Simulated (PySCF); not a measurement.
Run report: C2H2F4, geometry relaxation (part 1 of 2)

System: C2H2F4, SMILES FCC(F)(F)F.
Method: HF/3-21G, RHF (PySCF 2.14.0).

The geometry comes from this level: PBE0-D4/def2-TZVP symmetrised. Figures and captions count atoms from 1; the log counts them from 0 in places.

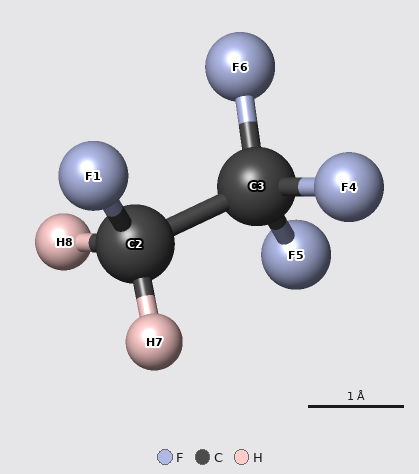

The starting structure (ball-and-stick view, seen at a tilt; atoms are numbered from 1 in the order of the input).

The input (input.py)
```python
# FCC(F)(F)F
from pyscf import gto, scf, symm
from pyscf.hessian import thermo
from pyscf.geomopt.geometric_solver import kernel as optimise

mol = gto.M(
    atom=[
    ('F', (-0.366859, -1.827116, 0.642114)),
    ('C', (-0.353459, -1.058416, -0.484786)),
    ('C', (0.068941, 0.353684, -0.137586)),
    ('F', (1.291869, 0.390754, 0.389359)),
    ('F', (0.074841, 1.091184, -1.255186)),
    ('F', (-0.767131, 0.923054, 0.729859)),
    ('H', (0.359014, -1.468872, -1.203714)),
    ('H', (-1.355164, -1.025716, -0.920238)),
],
    max_memory=1860,
    verbose=3,
    basis='3-21g',
)

mf = scf.RHF(mol)
mf.conv_tol = 1e-10
converged, mol_eq = optimise(mf, maxsteps=80)
print('converged:', converged)
print(mol_eq.tostring())

mf.reset(mol_eq)
mol = mol_eq
mf.kernel()
energy = mf.e_tot
print('E(%s) = %.9f' % ('HF', energy))
hess = mf.Hessian().kernel()
modes = thermo.harmonic_analysis(mol, hess)
thermo.dump_normal_mode(mol, modes)
symm.geom.TOLERANCE = 1e-3  # for the symmetry number
th = thermo.thermo(mf, modes['freq_au'], 298.15, 101325)
thermo.dump_thermo(mol, th)
```

Machine: 1 thread of Intel Xeon (Granite Rapids), 16 GiB of memory available, shared host.

Run as:
```bash
OMP_NUM_THREADS=1 python input.py
```

What the program printed
```
#|     Arguments passed to driver run_optimizer():      |#
customengine              <pyscf.geomopt.geometric_solver.PySCFEngine object>
maxiter                   80
----------------------------------------------------------
Custom engine selected.
Bonds will be generated from interatomic distances less than 1.20 times sum of covalent radii
24 internal coordinates being used (instead of 24 Cartesians)
Internal coordinate system (atoms numbered from 1):
Distance 1-2
Distance 2-3
Distance 2-7
Distance 2-8
Distance 3-4
Distance 3-5
Distance 3-6
Angle 1-2-3
Angle 1-2-7
Angle 1-2-8
Angle 3-2-7
Angle 3-2-8
Angle 7-2-8
Angle 2-3-4
Angle 2-3-5
Angle 2-3-6
Angle 4-3-5
Angle 4-3-6
Angle 5-3-6
Dihedral 1-2-3-4
Dihedral 1-2-3-5
Dihedral 1-2-3-6
Dihedral 7-2-3-4
Dihedral 7-2-3-5
Dihedral 7-2-3-6
Dihedral 8-2-3-4
Dihedral 8-2-3-5
Dihedral 8-2-3-6
Translation-X 1-8
Translation-Y 1-8
Translation-Z 1-8
Rotation-A 1-8
Rotation-B 1-8
Rotation-C 1-8
<class 'geometric.internal.Distance'> : 7
<class 'geometric.internal.Angle'> : 12
<class 'geometric.internal.Dihedral'> : 9
<class 'geometric.internal.TranslationX'> : 1
<class 'geometric.internal.TranslationY'> : 1
<class 'geometric.internal.TranslationZ'> : 1
<class 'geometric.internal.RotationA'> : 1
<class 'geometric.internal.RotationB'> : 1
<class 'geometric.internal.RotationC'> : 1
> ===== Optimization Info: ====
> Job type: Energy minimization
> Maximum number of optimization cycles: 80
> Initial / maximum trust radius (Angstrom): 0.100 / 0.300
> Convergence Criteria:
> Will converge when all 5 criteria are reached:
>  |Delta-E| < 1.00e-06
>  RMS-Grad  < 3.00e-04
>  Max-Grad  < 4.50e-04
>  RMS-Disp  < 1.20e-03
>  Max-Disp  < 1.80e-03
> === End Optimization Info ===

Geometry optimization cycle 1
Cartesian coordinates (Angstrom)
 Atom        New coordinates             dX        dY        dZ
   F  -0.366859  -1.827116   0.642114    0.000000  0.000000  0.000000
   C  -0.353459  -1.058416  -0.484786    0.000000  0.000000  0.000000
   C   0.068941   0.353684  -0.137586    0.000000  0.000000  0.000000
   F   1.291869   0.390754   0.389359    0.000000  0.000000 -0.000000
   F   0.074841   1.091184  -1.255186    0.000000  0.000000  0.000000
   F  -0.767131   0.923054   0.729859    0.000000 -0.000000  0.000000
   H   0.359014  -1.468872  -1.203714    0.000000  0.000000  0.000000
   H  -1.355164  -1.025716  -0.920238    0.000000  0.000000  0.000000

WARN: Mole.unit (angstrom) is changed to Bohr

converged SCF energy = -472.088091015239
--------------- RHF_Scanner gradients ---------------
         x                y                z
0 F    -0.0007020924     0.0113124490    -0.0213159954
1 C     0.0018494860    -0.0136788637     0.0296544700
2 C     0.0057937919     0.0192456135     0.0033341250
3 F    -0.0138089449     0.0006956267    -0.0051359912
4 F     0.0005877728    -0.0048417180     0.0110527687
5 F     0.0099800209    -0.0053342136    -0.0088367156
6 H     0.0082033446    -0.0062273555    -0.0060064894
7 H    -0.0119033789    -0.0011715384    -0.0027461722
----------------------------------------------
cycle 1: E = -472.088091015  dE = -472.088  norm(grad) = 0.0541316
Step    0 : Gradient = 1.914e-02/3.271e-02 (rms/max) Energy = -472.0880910152
Hessian Eigenvalues: 2.30000e-02 5.00000e-02 5.00000e-02 ... 5.74254e-01 5.89101e-01 5.90030e-01

Geometry optimization cycle 2
Cartesian coordinates (Angstrom)
 Atom        New coordinates             dX        dY        dZ
   F  -0.361461  -1.823242   0.665858    0.005398  0.003874  0.023744
   C  -0.352949  -1.052245  -0.488912    0.000510  0.006171 -0.004126
   C   0.065731   0.341822  -0.137924   -0.003210 -0.011862 -0.000338
   F   1.302898   0.372234   0.389678    0.011029 -0.018520  0.000319
   F   0.067517   1.073919  -1.272148   -0.007324 -0.017265 -0.016962
   F  -0.784875   0.912061   0.734624   -0.017744 -0.010993  0.004765
   H   0.348111  -1.440488  -1.204521   -0.010903  0.028384 -0.000807
   H  -1.332921  -1.005504  -0.926833    0.022243  0.020212 -0.006595
converged SCF energy = -472.089730493334
--------------- RHF_Scanner gradients ---------------
         x                y                z
0 F     0.0002790953     0.0014703676    -0.0007400113
1 C    -0.0010330477    -0.0062040264     0.0038124712
2 C     0.0012785474     0.0057162548    -0.0016792254
3 F     0.0010131323    -0.0020550772     0.0000461464
4 F    -0.0005138436    -0.0018119436    -0.0001550113
5 F    -0.0018272096    -0.0013265712     0.0005095061
6 H    -0.0004048411     0.0023081003    -0.0007517756
7 H     0.0012081669     0.0019028956    -0.0010421000
----------------------------------------------
cycle 2: E = -472.089730493  dE = -0.00163948  norm(grad) = 0.0109733
Step    1 : Displace = 2.305e-02/3.077e-02 (rms/max) Trust = 1.000e-01 (=) Grad = 3.880e-03/7.355e-03 (rms/max) E (change) = -472.0897304933 (-1.639e-03) Quality = 0.920
Hessian Eigenvalues: 2.30000e-02 5.00000e-02 5.00000e-02 ... 5.69638e-01 5.89547e-01 6.01593e-01

Geometry optimization cycle 3
Cartesian coordinates (Angstrom)
 Atom        New coordinates             dX        dY        dZ
   F  -0.362744  -1.825451   0.661737   -0.001283 -0.002209 -0.004121
   C  -0.353379  -1.050565  -0.494284   -0.000430  0.001680 -0.005371
   C   0.065299   0.340462  -0.137952   -0.000432 -0.001360 -0.000028
   F   1.301611   0.380999   0.391607   -0.001287  0.008766  0.001928
   F   0.071087   1.083986  -1.266579    0.003570  0.010067  0.005569
   F  -0.779068   0.919094   0.735449    0.005808  0.007033  0.000825
   H   0.345221  -1.452459  -1.203977   -0.002891 -0.011971  0.000544
   H  -1.335976  -1.017511  -0.926178   -0.003054 -0.012006  0.000654
converged SCF energy = -472.089851283524
--------------- RHF_Scanner gradients ---------------
         x                y                z
0 F    -0.0000527237     0.0001802932    -0.0006541614
1 C    -0.0002781701    -0.0011266910     0.0003200716
2 C    -0.0005650556    -0.0014987096    -0.0011266652
3 F     0.0008601074     0.0008953574     0.0004377718
4 F     0.0001902961     0.0004885940     0.0003743755
5 F    -0.0001663911     0.0011602419     0.0006166715
6 H    -0.0009737967     0.0001933326     0.0001722278
7 H     0.0009857338    -0.0002924186    -0.0001402916
----------------------------------------------
cycle 3: E = -472.089851284  dE = -0.00012079  norm(grad) = 0.00342663
Step    2 : Displace = 9.182e-03/1.240e-02 (rms/max) Trust = 1.414e-01 (+) Grad = 1.211e-03/1.958e-03 (rms/max) E (change) = -472.0898512835 (-1.208e-04) Quality = 0.831
Hessian Eigenvalues: 2.30000e-02 5.00000e-02 5.00000e-02 ... 5.69722e-01 5.89279e-01 5.90290e-01

Geometry optimization cycle 4
Cartesian coordinates (Angstrom)
 Atom        New coordinates             dX        dY        dZ
   F  -0.361715  -1.821919   0.662649    0.001029  0.003532  0.000912
   C  -0.352957  -1.048508  -0.495065    0.000421  0.002057 -0.000782
   C   0.065312   0.340822  -0.138428    0.000013  0.000359 -0.000475
   F   1.300758   0.376925   0.391213   -0.000853 -0.004075 -0.000394
   F   0.070779   1.083494  -1.267682   -0.000308 -0.000492 -0.001103
   F  -0.780378   0.915165   0.735133   -0.001310 -0.003929 -0.000315
   H   0.348214  -1.451772  -1.203314    0.002994  0.000687  0.000663
   H  -1.337961  -1.015651  -0.924684   -0.001985  0.001860  0.001494
converged SCF energy = -472.089868239796
--------------- RHF_Scanner gradients ---------------
         x                y                z
0 F    -0.0000339479     0.0001946814    -0.0004955736
1 C     0.0001855795     0.0002149321     0.0007590028
2 C    -0.0000900162    -0.0002014028    -0.0002599263
3 F     0.0001176949     0.0000180334     0.0001346291
4 F    -0.0000301738    -0.0000718210    -0.0000754322
5 F    -0.0000526417     0.0000622764     0.0001672929
6 H     0.0000757162    -0.0001394899    -0.0001361221
7 H    -0.0001722110    -0.0000772096    -0.0000938706
----------------------------------------------
cycle 4: E = -472.08986824  dE = -1.69563e-05  norm(grad) = 0.00110654
Step    3 : Displace = 3.073e-03/4.181e-03 (rms/max) Trust = 2.000e-01 (+) Grad = 3.912e-04/8.104e-04 (rms/max) E (change) = -472.0898682398 (-1.696e-05) Quality = 1.004
Hessian Eigenvalues: 2.30000e-02 5.00000e-02 5.00000e-02 ... 5.69394e-01 5.80487e-01 5.89599e-01

Geometry optimization cycle 5
Cartesian coordinates (Angstrom)
 Atom        New coordinates             dX        dY        dZ
   F  -0.361474  -1.821531   0.663424    0.000241  0.000388  0.000776
   C  -0.353098  -1.048793  -0.495439   -0.000141 -0.000285 -0.000374
   C   0.065260   0.340730  -0.138573   -0.000052 -0.000091 -0.000146
   F   1.300610   0.376444   0.390839   -0.000147 -0.000481 -0.000374
   F   0.071033   1.084225  -1.267276    0.000254  0.000731  0.000407
   F  -0.780592   0.914720   0.734762   -0.000214 -0.000445 -0.000371
   H   0.348328  -1.451700  -1.203282    0.000113  0.000072  0.000032
   H  -1.338015  -1.015540  -0.924634   -0.000055  0.000111  0.000051
converged SCF energy = -472.08986913766
--------------- RHF_Scanner gradients ---------------
         x                y                z
0 F    -0.0000043486     0.0000177288    -0.0000523653
1 C     0.0000324304    -0.0000015884     0.0001923732
2 C    -0.0000304407    -0.0000879047    -0.0000538724
3 F    -0.0000232159     0.0000084538    -0.0000127434
4 F     0.0000029702     0.0000029040     0.0000159576
5 F     0.0000189605    -0.0000024565    -0.0000197117
6 H     0.0000333051     0.0000235573    -0.0000396850
7 H    -0.0000296610     0.0000393056    -0.0000299531
----------------------------------------------
cycle 5: E = -472.089869138  dE = -8.97864e-07  norm(grad) = 0.000247089
```

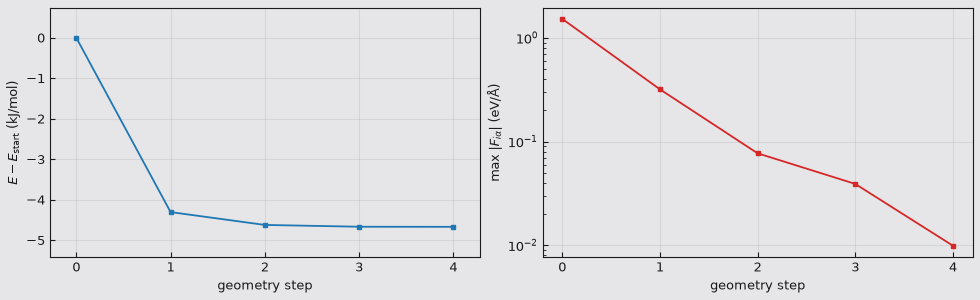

Progress of the relaxation, step by step (steps are counted from 0).

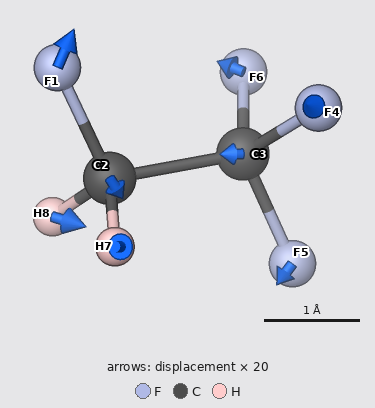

The starting structure with the displacements as blue arrows, magnified 20 times (ball-and-stick view, seen at a tilt). The two geometries are laid on each other by the best rigid fit. The atom that moves furthest after the best rigid fit is F1 (0.023 Å). Largest moves by element: F 0.023 Å, H 0.020 Å, C 0.014 Å. Distances before and after: F1–C2 1.364 → 1.393 Å, C2–C3 1.514 → 1.494 Å, C2–H7 1.092 → 1.075 Å, C3–F5 1.339 → 1.352 Å. After 4 geometry steps the energy has fallen by 4.67 kJ/mol. Largest force component: 1.5 eV/Å at the start, 0.0099 eV/Å at the end. (Atoms are counted from 1 in the order of the input.)

```
Step    4 : Displace = 5.766e-04/9.019e-04 (rms/max) Trust = 2.828e-01 (+) Grad = 8.736e-05/1.951e-04 (rms/max) E (change) = -472.0898691377 (-8.979e-07) Quality = 1.076
Hessian Eigenvalues: 2.30000e-02 5.00000e-02 5.00000e-02 ... 5.69394e-01 5.80487e-01 5.89599e-01
Converged! =D

converged: True
F          -0.36147412       -1.82153081        0.66342441
C          -0.35309805       -1.04879332       -0.49543946
C           0.06526010        0.34073042       -0.13857339
F           1.30061037        0.37644362        0.39083897
F           0.07103348        1.08422533       -1.26727576
F          -0.78059188        0.91471997        0.73476239
H           0.34832752       -1.45169967       -1.20328160
H          -1.33801541       -1.01553955       -0.92463356
converged SCF energy = -472.089869137658
E(HF) = -472.089869138
Mode                                 0                   1                   2
Irrep
Freq [cm^-1]                      115.4037            213.9872            364.1600
Reduced mass [au]                   5.1428             15.9251              3.2908
Force const [Dyne/A]                0.0404              0.4296              0.2571
Char temp [K]                     166.0403            307.8800            523.9452
Normal mode                   x     y     z       x     y     z       x     y     z
       0   F                -0.13  0.03  0.02   -0.04 -0.13 -0.07   -0.01  0.00  0.00
       1   C                 0.10 -0.03 -0.02    0.01  0.01  0.03   -0.11  0.03  0.02
       2   C                 0.03 -0.01 -0.01    0.01  0.02  0.05    0.05 -0.01 -0.01
       3   F                 0.05  0.07 -0.04    0.02  0.09  0.02    0.03  0.11 -0.00
       4   F                -0.04  0.01  0.01   -0.02 -0.08 -0.02    0.06 -0.02 -0.01
       5   F                 0.02 -0.08  0.03    0.03  0.09  0.02   -0.02 -0.11 -0.00
       6   H                 0.23 -0.07  0.13    0.01  0.07  0.01   -0.33 -0.06 -0.14
       7   H                 0.18 -0.04 -0.20    0.02  0.06  0.00   -0.20  0.20  0.23
Mode                                 3                   4                   5
Irrep
Freq [cm^-1]                      428.0087            550.1863            567.3068
Reduced mass [au]                  13.6221              8.7342             10.3108
```

Time and hardware: the PySCF run behind this (8 atoms in its input) needed 11 s (wall time) on one thread of Intel Xeon 6975P-C (Granite Rapids). The machine was shared with other jobs.
